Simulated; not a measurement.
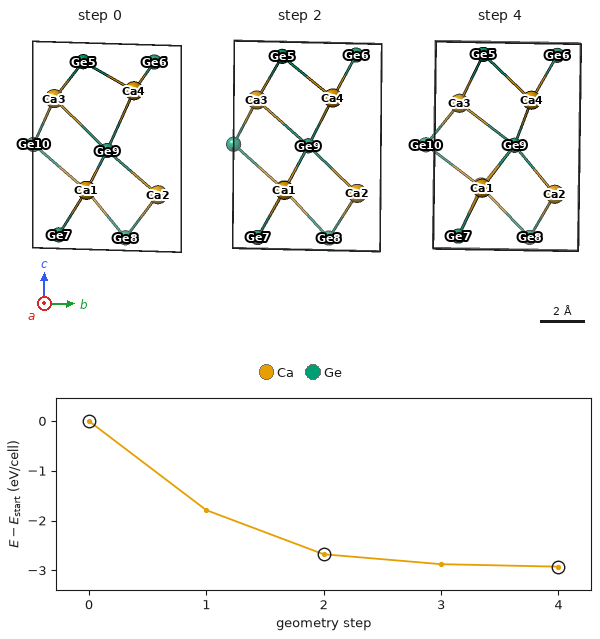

Frames of a relaxation of crystalline Ca₂Ge₃ (a generated structure, set up in P1) (coarse preliminary run), marked on the history of the run. The picture is a ball-and-stick view of the cell of the calculation, seen along the a axis.

Theory: DFT PBE, scalar-relativistic, plane waves, PAW.

The input:
```yaml
crystal:
  lattice:
    - [3.9515127113, -0.009749598, 0.0376635616]
    - [-0.0168867992, 6.8741434344, -0.1033564479]
    - [0.0918544599, -0.1455310994, 9.5429972171]
  atoms:
    - { symbol: Ca, position: [-0.0060221725, 0.3623848224, 0.2861725894] }
    - { symbol: Ca, position: [0.488968518, 0.8439798902, 0.2751418683] }
    - { symbol: Ca, position: [0.5479753452, 0.1459755914, 0.7257421752] }
    - { symbol: Ca, position: [-0.016296023, 0.682008789, 0.7755728623] }
    - { symbol: Ge, position: [-0.0145311102, 0.339950843, 0.9089125034] }
    - { symbol: Ge, position: [0.466778082, 0.8186697314, 0.9178413552] }
    - { symbol: Ge, position: [0.4917450709, 0.1750308417, 0.0662612352] }
    - { symbol: Ge, position: [0.0275735961, 0.6244268152, 0.0618519059] }
    - { symbol: Ge, position: [0.4836910162, 0.5009494956, 0.4819702874] }
    - { symbol: Ge, position: [0.0301176773, 0.0066231801, 0.5005332175] }
basis:
  ecutwfc: 420
kpoints:
  mp_grid: { grid: [6, 4, 2] }
hamiltonian:
  xc: pbe
scf:
  occupations: { method: gaussian, width: 0.2 }
  lower_state_search: "off"
output:
  forces: true
  stress: true
  eigenvalues: true
relax:
  adjacent_minimum: "off"
  f_tol: 0.025
  max_steps: 60
  cell: { stress_tol: 0.25 }
```

Run as
```bash
dft run input.yaml --threads 1 --pin off --max-ram 2048MiB --backend cpu --events-out ev --progress --plain --runs-dir out
```

Q: What happens along the run?

A: The run was cut off at its time limit before the relaxation converged, so the last structure is only a point on the way. Ca4 moves most relative to the cell: 0.49 Å along [0 −1 −3]. By element the largest moves are Ca 0.49 Å, Ge 0.43 Å. The volume changes by −1.3 %, with a 3.952 → 3.981 Å (+0.7 %), b 6.875 → 6.707 Å (−2.4 %), c 9.545 → 9.578 Å (+0.4 %), α 91.7° → 90.2°, β 88.9° → 90.5°, γ 90.3° → 89.3°. Some distances before and after: Ca4–Ge9 3.645 → 3.021 Å, Ca4–Ge9 (another image) 3.593 → 2.984 Å, Ca4–Ge6 2.525 → 3.128 Å, Ca4–Ge10 3.498 → 2.903 Å. Among the angles between lasting bonds that change: Ca4–Ge6–Ca4 101.0° → 79.9°, Ca4–Ge9–Ca4 66.2° → 83.0°, Ca1–Ge9–Ca3 106.0° → 90.2°. The space group stays P1 (No. 1). The energy falls by 2.926 eV per cell of the calculation in 4 geometry steps. The largest force component goes from 4.4 to 0.45 eV/Å. Pressure: 2.52 GPa at the start and 0.17 GPa at the end. From step 0 to 2: Ca4 moves most (0.39 Å), volume −0.9 %, energy −2.676 eV per cell of the calculation. From step 2 to 4: Ge10 moves most (0.39 Å), volume −0.4 %, energy −0.250 eV per cell of the calculation.

```tsv
step	E − E(0), meV/atom	largest force component, eV/Å	pressure, GPa	volume, Å³/atom
0	0.00	4.4427	2.52	25.913
1	-178.99	2.2708	0.22	26.135
2	-267.63	0.8554	0.19	25.689
3	-287.56	0.2619	0.03	25.633
4	-292.58	0.4507	0.17	25.575
```

The PBE cell relaxation behind this (10 atoms in its input) was stopped at its time limit after 4.9 min of wall time on one thread of Arm Neoverse V2, with a peak memory of 0.66 GiB. The host was shared, and the program was a development build.
